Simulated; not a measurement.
# Surface bands of Li(100), 19 layers

Aim: the slab bands of Li(100), 19 layers, with their weight on the outer layers.

Method: plane-wave DFT, PBE, built-in PAW.

### Step 1. The starting structure

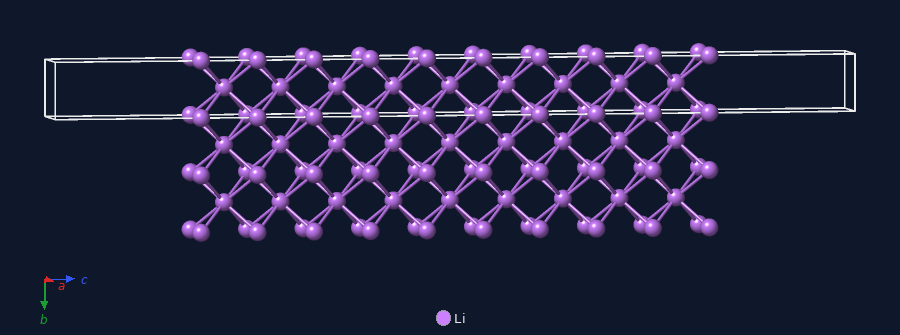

Start, viewed from the side, with the c axis across the page; lithium purple. 1×3×1 cells are drawn. Some periodic images of atoms are drawn too.

The cell holds 19 atoms: 19 Li. Cell: a = 3.490 Å, b = 3.490 Å, c = 49.410 Å, α = 90.0°, β = 90.0°, γ = 90.0°. Vacuum lies along c.

### Step 2. Relaxation

The structure is relaxed first, because levels and dipoles at a surface follow the positions of the outer atoms.

input.yaml

```yaml
crystal:
  lattice:
    - [3.49, 0.0, 0.0]
    - [0.0, 3.49, 0.0]
    - [0.0, 0.0, 49.41]
  atoms:
    - { symbol: Li, position: [0.0, 0.0, 0.1821493625] }
    - { symbol: Li, position: [0.5, 0.5, 0.2174661] }
    - { symbol: Li, position: [0.0, 0.0, 0.2527828375] }
    - { symbol: Li, position: [0.5, 0.5, 0.288099575] }
    - { symbol: Li, position: [0.0, 0.0, 0.3234163125] }
    - { symbol: Li, position: [0.5, 0.5, 0.35873305] }
    - { symbol: Li, position: [0.0, 0.0, 0.3940497875] }
    - { symbol: Li, position: [0.5, 0.5, 0.429366525] }
    - { symbol: Li, position: [0.0, 0.0, 0.4646832625] }
    - { symbol: Li, position: [0.5, 0.5, 0.5] }
    - { symbol: Li, position: [0.0, 0.0, 0.5353167375] }
    - { symbol: Li, position: [0.5, 0.5, 0.570633475] }
    - { symbol: Li, position: [0.0, 0.0, 0.6059502125] }
    - { symbol: Li, position: [0.5, 0.5, 0.64126695] }
    - { symbol: Li, position: [0.0, 0.0, 0.6765836875] }
    - { symbol: Li, position: [0.5, 0.5, 0.711900425] }
    - { symbol: Li, position: [0.0, 0.0, 0.7472171625] }
    - { symbol: Li, position: [0.5, 0.5, 0.7825339] }
    - { symbol: Li, position: [0.0, 0.0, 0.8178506375] }
kpoints:
  mp_grid: { grid: [12, 12, 1] }
hamiltonian:
  xc: pbe
scf:
  occupations: { method: fermi_dirac, width: 0.1 }
  convergence: { dr2_threshold: 1.0e-08 }
efield:
  axis: 3
  dipole_correction: true
  ramp_position: 0.97
  ramp_width: 0.06
relax:
  f_tol: 0.01
  max_steps: 60
  constraints: [{ sites: [3, 4, 5, 6, 7, 8, 9, 10, 11, 12, 13, 14, 15] }]
output:
  write_potential: true
  write_density: true
  volumetric_format: npy
```

Run with:

```sh
dft run input.yaml --threads 2 --pin off --max-ram 3072MiB --backend cpu --events-out ev --progress --plain --runs-dir out
```

Numbers of over 12 decimals in the logs are rounded to 6 here.

What it wrote:

```text
Engine: dft, aarch64-unknown-linux-gnu
Pseudopotentials: kind: paw
Pseudopotential: Li, paw, valence charge 3, recommended cutoff 420 eV (normal), Li.paw
Functional definition: PBE
  parameter kappa = 0.804
  parameter beta = 0.066725
  exchange = pbe_x(kappa = kappa, mu = beta*pi^2/3)
  correlation = pbe_c(beta = beta)
Crystal: 19 atoms, lattice volume = 601.819 Å³
Basis set: ecut = 420 eV, 11665 PW (Γ), exchange–correlation on 48×48×720 points (8 copies of the dense FFT grid, shifted against one another)
Bands: 48, of which v1, the nominal top of the filled ones, is band 29 counted from 1 (28 counted from 0)
Symmetry: 8 space group operations
k-points: 28 of 144
Non-local potential: Li, projectors of the file, l = 0: 3, l = 1: 2, l = 2: 1
PAW form: soft (Blöchl's): semilocal exchange-correlation on the pseudo side does not see the compensation charge
PAW one-centre angular grid: Li, 110 points (default); XC on 64 Gauss nodes
Initial density: superposition of atomic densities (neutral atoms: chi_scale 0, normalization atom), corrected by the library's trained network
Initial wavefunctions: pseudopotential atomic-orbital guess
Functional: x = pbe(κ = 0.804, μ = 0.219515), c = pbe(β = 0.066725)
SCF iter   1: F=—  HF=-3888.448049 eV  |F-HF|=—  |Δ(HF+E_count)|=         —  Δρ=4.55e-4  dr2=5.31e-2  ethr=1.77e-3  p=0.000 e·Å  D=6.08e-14 V/Å  ΔV_dip=-0.00 eV  dr2_dipole=3.05e-7  V_vac-E_F(+/−)=2.90/2.90 eV  ⟨swp⟩=13.6  Hψ=9019  notcnv=0  defer=33
efield: sawtooth ramp at fractional position 0.9700 (set: `efield.ramp_position`, or a place that a band, a saddle search or an elastic batch's reference lends), width 0.0600; the density the first Hamiltonian is built on has a dipole p = 0.000 e·Å; the dipole correction subtracts the counter field D = 6.08e-14 V/Å, which shifts the + side's vacuum level by -0.00 eV against the − side's; the planar-averaged density in the ramp window peaks in size at 2.6e-5 e/Å³
preconditioner: auto → LDOS  [metal: Δε(μ)=0.019 eV  Ē_g=3.720 eV  σ=0.100 eV  W_gap=0.05  n_scr=56 (ndim 8)  ℏωp=6.6 eV  f_vac=0.286  D(μ)=9.78/eV (n_scr^D=26)  β→1.0]
SCF iter   2: F=—  HF=-3888.447802 eV  |F-HF|=—  |Δ(HF+E_count)|=   2.46e-4  Δρ=1.90e-4  dr2=5.51e-3  ethr=9.32e-5  p=0.000 e·Å  D=3.44e-6 V/Å  ΔV_dip=-0.00 eV  dr2_dipole=4.42e-7  V_vac-E_F(+/−)=3.02/3.03 eV  ⟨swp⟩=1.4  Hψ=1619  notcnv=0  defer=67
SCF iter   3: F=—  HF=-3888.447867 eV  |F-HF|=—  |Δ(HF+E_count)|=   6.43e-5  Δρ=4.69e-5  dr2=1.26e-4  ethr=9.67e-6  p=0.000 e·Å  D=9.12e-7 V/Å  ΔV_dip=-0.00 eV  dr2_dipole=8.85e-9  V_vac-E_F(+/−)=3.02/3.02 eV  ⟨swp⟩=1.3  Hψ=1272  notcnv=0  defer=67
SCF iter   4: F=—  HF=-3888.447883 eV  |F-HF|=—  |Δ(HF+E_count)|=   1.61e-5  Δρ=8.27e-6  dr2=3.66e-6  ethr=2.21e-7  p=-0.000 e·Å  D=-2.82e-7 V/Å  ΔV_dip=0.00 eV  dr2_dipole=6.35e-10  V_vac-E_F(+/−)=3.02/3.02 eV  ⟨swp⟩=1.9  Hψ=1388  notcnv=0  defer=67
SCF iter   5: F=—  HF=-3888.447656 eV  |F-HF|=—  |Δ(HF+E_count)|=   2.27e-4  Δρ=2.23e-6  dr2=4.20e-7  ethr=6.42e-9  p=-0.000 e·Å  D=-8.80e-8 V/Å  ΔV_dip=0.00 eV  dr2_dipole=3.14e-13  V_vac-E_F(+/−)=3.02/3.02 eV  ⟨swp⟩=3.1  Hψ=2495  notcnv=0  defer=67
SCF iter   6: F=-3888.447656 eV  HF=-3888.447656 eV  |F-HF|=8.95e-10  |Δ(HF+E_count)|=   5.15e-8  Δρ=4.30e-7  dr2=5.94e-9  ethr=1.75e-11  p=-0.000 e·Å  D=-3.52e-8 V/Å  ΔV_dip=0.00 eV  dr2_dipole=5.62e-13  V_vac-E_F(+/−)=3.02/3.02 eV  ⟨swp⟩=6.5  Hψ=6250  notcnv=0
SCF 1 converged in 6 iterations: F = -3888.447656 eV  dr2 = 5.94e-9
  greatest PAW one-centre occupation: 1.000 electrons in one spin orbital (limit 2), on the Li atom at site 0 (counted from 0), in its partial waves of l = 0
relax step   1: F+E_penalty+E_count = -3888.44765598 eV  Δ(F+E_penalty+E_count) = +0.000e0 eV  max|allowed force component| = 7.057e-2 eV/Å  Δτ_max = 0.0000 Å  (6 SCF iters, accepted)
Initial density: handed on by an earlier stage of this run
Initial wavefunctions: those handed on with the density
iter 1 solved again at ethr=6.03e-4 eV; its pass at ethr=3.10e-3 eV (dr2=3.44e-1 eV) is discarded
SCF iter   1: F=—  HF=-3888.470402 eV  |F-HF|=—  |Δ(HF+E_count)|=         —  Δρ=1.12e-3  dr2=2.29e-1  ethr=6.03e-4  p=-0.000 e·Å  D=-3.52e-8 V/Å  ΔV_dip=0.00 eV  dr2_dipole=4.13e-12  V_vac-E_F(+/−)=3.03/3.03 eV  ⟨swp⟩=1.2  Hψ=4484  notcnv=0  defer=83
efield: sawtooth ramp at fractional position 0.9700 (set: `efield.ramp_position`, or a place that a band, a saddle search or an elastic batch's reference lends), width 0.0600; the density the first Hamiltonian is built on has a dipole p = -0.000 e·Å; the dipole correction subtracts the counter field D = -3.52e-8 V/Å, which shifts the + side's vacuum level by +0.00 eV against the − side's; the planar-averaged density in the ramp window peaks in size at 1.2e-6 e/Å³
eigensolver tolerance schedule: the retry pair's looser diagonalisation over-reported the residual by 0.50 of it (diagonalisation noise at 0.14 of the residual, at the tolerance the schedule requests for it); recorded, not acted on — ethr = c·dr2/N_el stays at c = 1.0e-1
preconditioner: auto → LDOS  [metal: Δε(μ)=0.029 eV  Ē_g=3.739 eV  σ=0.100 eV  W_gap=0.07  n_scr=56 (ndim 8)  ℏωp=6.6 eV  f_vac=0.288  D(μ)=9.71/eV (n_scr^D=26)  β→1.0]
SCF iter   2: F=—  HF=-3888.455537 eV  |F-HF|=—  |Δ(HF+E_count)|=   1.49e-2  Δρ=3.53e-4  dr2=1.70e-3  ethr=4.03e-4  p=-0.000 e·Å  D=-1.84e-7 V/Å  ΔV_dip=0.00 eV  dr2_dipole=5.48e-12  V_vac-E_F(+/−)=2.96/2.96 eV  ⟨swp⟩=1.4  Hψ=1289  notcnv=0  defer=83
SCF iter   3: F=—  HF=-3888.456046 eV  |F-HF|=—  |Δ(HF+E_count)|=   5.09e-4  Δρ=8.94e-5  dr2=3.01e-4  ethr=2.98e-6  p=0.000 e·Å  D=3.20e-7 V/Å  ΔV_dip=-0.00 eV  dr2_dipole=1.02e-12  V_vac-E_F(+/−)=2.99/2.99 eV  ⟨swp⟩=2.0  Hψ=1619  notcnv=0  defer=83
SCF iter   4: F=—  HF=-3888.456069 eV  |F-HF|=—  |Δ(HF+E_count)|=   2.28e-5  Δρ=2.90e-5  dr2=2.28e-5  ethr=5.29e-7  p=0.000 e·Å  D=1.13e-7 V/Å  ΔV_dip=-0.00 eV  dr2_dipole=3.18e-12  V_vac-E_F(+/−)=3.00/3.00 eV  ⟨swp⟩=1.4  Hψ=1292  notcnv=0  defer=83
SCF iter   5: F=—  HF=-3888.455837 eV  |F-HF|=—  |Δ(HF+E_count)|=   2.32e-4  Δρ=5.91e-6  dr2=9.51e-7  ethr=4.00e-8  p=0.000 e·Å  D=5.03e-8 V/Å  ΔV_dip=-0.00 eV  dr2_dipole=3.50e-13  V_vac-E_F(+/−)=3.01/3.01 eV  ⟨swp⟩=2.0  Hψ=1467  notcnv=0  defer=83
SCF iter   6: F=—  HF=-3888.455844 eV  |F-HF|=—  |Δ(HF+E_count)|=   6.96e-6  Δρ=1.12e-6  dr2=3.81e-8  ethr=1.67e-9  p=0.000 e·Å  D=9.16e-9 V/Å  ΔV_dip=-0.00 eV  dr2_dipole=2.00e-13  V_vac-E_F(+/−)=3.01/3.01 eV  ⟨swp⟩=1.9  Hψ=1598  notcnv=0  defer=81
SCF iter   7: F=-3888.455844 eV  HF=-3888.455844 eV  |F-HF|=6.50e-11  |Δ(HF+E_count)|=   1.54e-8  Δρ=2.45e-7  dr2=1.22e-9  ethr=1.75e-11  p=0.000 e·Å  D=2.77e-9 V/Å  ΔV_dip=-0.00 eV  dr2_dipole=1.19e-13  V_vac-E_F(+/−)=3.01/3.01 eV  ⟨swp⟩=8.1  Hψ=6248  notcnv=0
SCF 2 converged in 7 iterations: F = -3888.455844 eV  dr2 = 1.22e-9
relax step   2: F+E_penalty+E_count = -3888.45584406 eV  Δ(F+E_penalty+E_count) = -8.188e-3 eV  max|allowed force component| = 1.451e-2 eV/Å  Δτ_max = 0.1033 Å  (7 SCF iters, accepted)
iter 1 solved again at ethr=4.95e-4 eV; its pass at ethr=3.10e-3 eV (dr2=2.82e-1 eV) is discarded
SCF iter   1: F=—  HF=-3888.469018 eV  |F-HF|=—  |Δ(HF+E_count)|=         —  Δρ=1.02e-3  dr2=1.93e-1  ethr=4.95e-4  p=0.000 e·Å  D=2.77e-9 V/Å  ΔV_dip=-0.00 eV  dr2_dipole=3.71e-12  V_vac-E_F(+/−)=3.02/3.02 eV  ⟨swp⟩=1.0  Hψ=4405  notcnv=0  defer=77
efield: sawtooth ramp at fractional position 0.9700 (set: `efield.ramp_position`, or a place that a band, a saddle search or an elastic batch's reference lends), width 0.0600; the density the first Hamiltonian is built on has a dipole p = 0.000 e·Å; the dipole correction subtracts the counter field D = 2.77e-9 V/Å, which shifts the + side's vacuum level by -0.00 eV against the − side's; the planar-averaged density in the ramp window peaks in size at 1.2e-6 e/Å³
preconditioner: auto → LDOS  [metal: Δε(μ)=0.021 eV  Ē_g=3.747 eV  σ=0.100 eV  W_gap=0.05  n_scr=56 (ndim 8)  ℏωp=6.6 eV  f_vac=0.292  D(μ)=9.70/eV (n_scr^D=26)  β→1.0]
SCF iter   2: F=—  HF=-3888.457779 eV  |F-HF|=—  |Δ(HF+E_count)|=   1.12e-2  Δρ=3.06e-4  dr2=1.21e-3  ethr=3.38e-4  p=-0.000 e·Å  D=-7.16e-8 V/Å  ΔV_dip=0.00 eV  dr2_dipole=3.99e-11  V_vac-E_F(+/−)=2.96/2.96 eV  ⟨swp⟩=1.4  Hψ=1287  notcnv=0  defer=77
SCF iter   3: F=—  HF=-3888.458201 eV  |F-HF|=—  |Δ(HF+E_count)|=   4.22e-4  Δρ=7.79e-5  dr2=2.32e-4  ethr=2.13e-6  p=0.000 e·Å  D=2.37e-7 V/Å  ΔV_dip=-0.00 eV  dr2_dipole=6.84e-12  V_vac-E_F(+/−)=2.99/2.99 eV  ⟨swp⟩=2.0  Hψ=1660  notcnv=0  defer=77
SCF iter   4: F=—  HF=-3888.458227 eV  |F-HF|=—  |Δ(HF+E_count)|=   2.58e-5  Δρ=2.67e-5  dr2=2.28e-5  ethr=4.08e-7  p=0.000 e·Å  D=1.03e-7 V/Å  ΔV_dip=-0.00 eV  dr2_dipole=1.64e-12  V_vac-E_F(+/−)=3.00/3.00 eV  ⟨swp⟩=1.3  Hψ=1271  notcnv=0  defer=77
SCF iter   5: F=—  HF=-3888.457970 eV  |F-HF|=—  |Δ(HF+E_count)|=   2.57e-4  Δρ=5.83e-6  dr2=8.94e-7  ethr=4.00e-8  p=0.000 e·Å  D=3.35e-8 V/Å  ΔV_dip=-0.00 eV  dr2_dipole=5.93e-13  V_vac-E_F(+/−)=3.01/3.01 eV  ⟨swp⟩=2.0  Hψ=1466  notcnv=0  defer=77
SCF iter   6: F=—  HF=-3888.457978 eV  |F-HF|=—  |Δ(HF+E_count)|=   8.27e-6  Δρ=1.07e-6  dr2=3.16e-8  ethr=1.57e-9  p=0.000 e·Å  D=7.36e-9 V/Å  ΔV_dip=-0.00 eV  dr2_dipole=1.22e-12  V_vac-E_F(+/−)=3.01/3.01 eV  ⟨swp⟩=2.0  Hψ=1606  notcnv=0  defer=80
SCF iter   7: F=-3888.457978 eV  HF=-3888.457978 eV  |F-HF|=4.55e-13  |Δ(HF+E_count)|=   1.53e-8  Δρ=2.17e-7  dr2=9.31e-10  ethr=1.75e-11  p=0.000 e·Å  D=1.54e-9 V/Å  ΔV_dip=-0.00 eV  dr2_dipole=2.50e-13  V_vac-E_F(+/−)=3.01/3.01 eV  ⟨swp⟩=7.9  Hψ=6138  notcnv=0
SCF 3 converged in 7 iterations: F = -3888.457978 eV  dr2 = 9.31e-10
relax step   3: F+E_penalty+E_count = -3888.45797782 eV  Δ(F+E_penalty+E_count) = -2.134e-3 eV  max|allowed force component| = 8.110e-3 eV/Å  Δτ_max = 0.0925 Å  (7 SCF iters, accepted)
NSCF: frozen V_eff on 28 k-points
the search or the solves at the SCF's close seem to have found levels that the self-consistency loop had missed (the run counts 1). By its estimate they hold under 1e-12 electrons; where the run keeps them, the occupations were computed again with them
WARN: The output density's exchange-correlation potential varies sharply where the density is thin. Do not read a vacuum level from v_tot or v_xc, or from such a field of the output density. On a cell that repeats whose density bears no net charge and no dipole along the vacuum's axis use v_es (v_loc + v_h of the components); under efield.dipole_correction with no amplitude use v_es + v_field, which holds any externa [...]
SCF converged after 7 iterations
Free energy (F): -3888.457978 eV
Harris-Foulkes:  -3888.457978 eV  (|F-HF|=4.55e-13)
Internal energy: -3888.137883 eV  (E = F + TS)
E sigma→0 (E₀):  -3888.297931 eV
Entropy (-TS):   -0.320094 eV (-16.847 meV/atom)
Fermi energy:    -0.354250 eV
Dipole field:    D = -0.000000 V/Å  (p = -0.000001 e·Å, saw-weighted, corrected)
Work function:   Φ+ = 3.0093 eV   Φ− = 3.0093 eV
Levels:          The Fermi level and band energies are counted from a zero that moves with the ramp; work functions are not
--- Per-component energies (eV) ---
  E_band       = -1818.036687
  E_kinetic    = 399.257353
  E_local      = -24724.295610  (includes V_loc(G=0)·N_el)
  E_nonlocal   = -632.068949
  E_hartree    = 11811.227892
  E_xc         = -189.100995
  E_vxc        = -243.349430  (∫ρ·V_xc dr)
  E_paw        = -399.067821  (= ΣΔE_a)
  E_vpaw       = -240.038199  (= ΣTr[D̂ρ^β])
  E_aug_tail   = 0.000270  (compensation charges beyond the density's cutoff)
  E_efield     = 0.000000  (sawtooth field / dipole correction)
  E_vefield    = 0.000000  (∫n·V_field dr)
  E_ewald      = 9845.909976
  E_smearing   = -0.320094  (= −TS)
  E_closure    = 0.000000  (closes the sum)
  Σ components = -3888.457978   (vs F -3888.457978, Δ=0.00e0)
--- Forces (eV/Å), atoms counted from 1 ---
  atom   1  Li     0.00000000     0.00000000     0.00644569
  atom   2  Li     0.00000000     0.00000000    -0.00414451
  atom   3  Li    -0.00000000     0.00000000    -0.00810966
  atom   4  Li    -0.00000000     0.00000000     0.04823869
  atom   5  Li     0.00000000     0.00000000     0.00838920
  atom   6  Li     0.00000000     0.00000000    -0.00653250
  atom   7  Li     0.00000000     0.00000000     0.00243433
  atom   8  Li    -0.00000000     0.00000000     0.00114880
  atom   9  Li    -0.00000000     0.00000000    -0.00058727
  atom  10  Li     0.00000000     0.00000000    -0.00000003
  atom  11  Li     0.00000000     0.00000000     0.00058731
  atom  12  Li    -0.00000000     0.00000000    -0.00114874
  atom  13  Li     0.00000000     0.00000000    -0.00243435
  atom  14  Li    -0.00000000     0.00000000     0.00653245
  atom  15  Li    -0.00000000     0.00000000    -0.00838917
  atom  16  Li     0.00000000     0.00000000    -0.04823864
  atom  17  Li     0.00000000     0.00000000     0.00810959
  atom  18  Li    -0.00000000     0.00000000     0.00414457
  atom  19  Li    -0.00000000     0.00000000    -0.00644573
  max |Σ_I F_I| component: 2.66e-8 eV/Å
--- Band table (eV; the first three rows and the last of 28) ---
  k-point 0: bands = [... 25 lower, -2.7263, -2.3759, -1.9780, -1.5413, -1.0745, -0.5837, -0.0785, 0.4357, ... 15 higher]
  k-point 1: bands = [... 25 lower, -2.6622, -2.3123, -1.9151, -1.4791, -1.0130, -0.5231, -0.0188, 0.4935, ... 15 higher]
  k-point 2: bands = [... 25 lower, -2.4706, -2.1227, -1.7281, -1.2953, -0.8333, -0.3486, 0.1488, 0.6496, ... 15 higher]
  k-point 27: bands = [... 25 lower, 0.3327, 0.3327, 0.6258, 0.6258, 0.9734, 0.9734, 1.3641, 1.3641, ... 15 higher]
--- Relaxed structure (3 steps of the walk, 3 accepted, 0 SCFs on fresh bases) ---
  F+E_penalty+E_count = -3888.45797782 eV   max|allowed force component| = 8.110e-3 eV/Å
  atoms:
    - { symbol: Li, position: [0, 0.0, 0.185379] }
    - { symbol: Li, position: [0.5, 0.5, 0.221177] }
    - { symbol: Li, position: [0, 0.0, 0.254528] }
    - { symbol: Li, position: [0.5, 0.5, 0.288099575] }
    - { symbol: Li, position: [0.0, 0.0, 0.3234163125] }
    - { symbol: Li, position: [0.5, 0.5, 0.35873305] }
    - { symbol: Li, position: [0.0, 0.0, 0.394050] }
    - { symbol: Li, position: [0.5, 0.5, 0.429367] }
    - { symbol: Li, position: [0.0, 0.0, 0.4646832625] }
    - { symbol: Li, position: [0.5, 0.5, 0.5] }
    - { symbol: Li, position: [0.0, 0.0, 0.5353167375] }
    - { symbol: Li, position: [0.5, 0.5, 0.570633475] }
    - { symbol: Li, position: [0.0, 0.0, 0.6059502125] }
    - { symbol: Li, position: [0.5, 0.5, 0.64126695] }
    - { symbol: Li, position: [0.0, 0.0, 0.6765836875] }
    - { symbol: Li, position: [0.5, 0.5, 0.711900425] }
    - { symbol: Li, position: [0, 0.0, 0.745472] }
    - { symbol: Li, position: [0.5, 0.5, 0.778823] }
    - { symbol: Li, position: [0, 0.0, 0.814621] }
```

Elapsed: 5.9 min, on 2 threads of Arm Neoverse N1, shared host; peak memory 1.1 GiB.

Relaxation path:

```tsv
step	energy less that of the first step (eV)	largest force component (eV/Å)
1	0.0000	0.0706
2	-0.0082	0.0145
3	-0.0103	0.0081
```

Forces are held to the 8 operations that the run works with; a distortion that breaks them can't arise in this run.

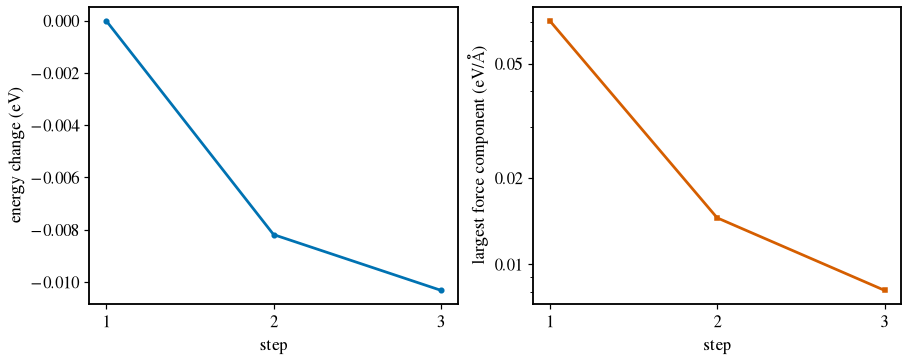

Energy and largest force along the relaxation.

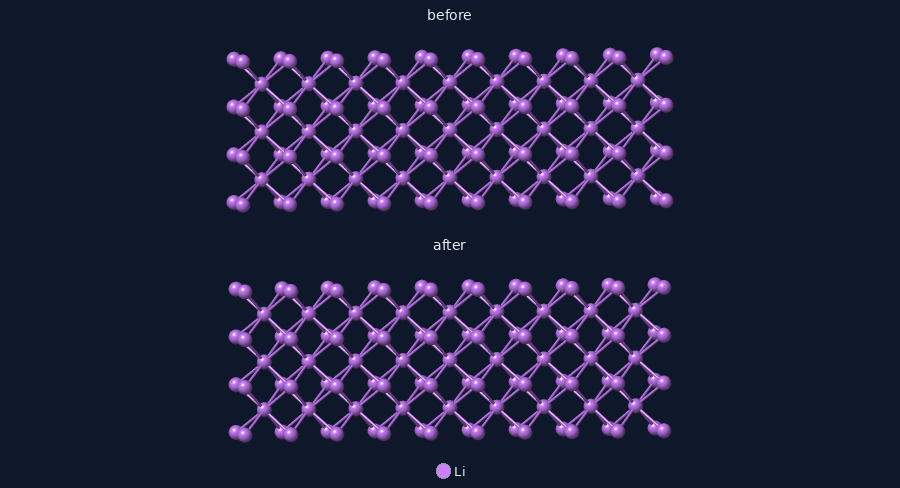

Before and after, at one scale.

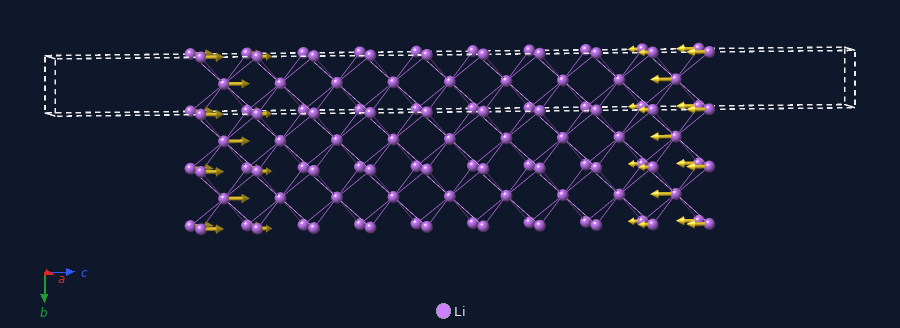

Displacements in the relaxation, exaggerated; the longest in the cell stands for 0.18 Å. 1×3×1 cells are drawn. Some periodic images of atoms are drawn too.

The atoms that moved most (Å):

```tsv
atom	dx	dy	dz	length
Li18	0.000	0.000	-0.183	0.183
Li2	0.000	0.000	0.183	0.183
Li19	0.000	0.000	-0.160	0.160
Li1	0.000	0.000	0.160	0.160
Li17	0.000	0.000	-0.086	0.086
Li3	0.000	0.000	0.086	0.086
```

Numbers from this step:

```yaml
energy_at_zero_smearing: -3888.2979 eV
work_function_upper_face: 3.009 eV
```

The relaxation took 3 steps and lowered the energy by 0.010 eV; the largest force on the free atoms ends at 0.0081 eV/Å.

The work function of the upper face is 3.01 eV.

(Part 1 of 2 ends here.)

[Logs are printed without paths, hosts, clocks, repeated set-up lines and the standing remarks that a program may print on its own settings, such as how far it seeks lower states.]

[Hosts, paths, dates, database ids (printed as entryN), source tags and the programs' standing remarks are cut or masked in the printed files.]

[Maps of the electrostatic potential energy from the program leave out the sawtooth potential of an applied field or a dipole correction, so their vacuum need not be flat; planar profiles and work functions include it.]
